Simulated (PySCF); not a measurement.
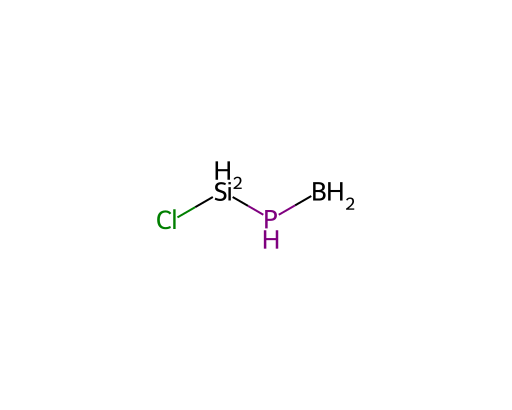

(Drawn from a calculation with PySCF.)

Give its SMILES.

BP[SiH2]Cl

What is the molecular formula?

BClH5PSi.

An optimisation with PBE0-D3(BJ)/def2-SVP gave a structure of which point group?

C1. Other conformers may differ.

Cost: the PBE0-D3(BJ)/def2-SVP geometry optimisation behind this (9 atoms in its input) took 42 s of wall time on one thread (processor not recorded).
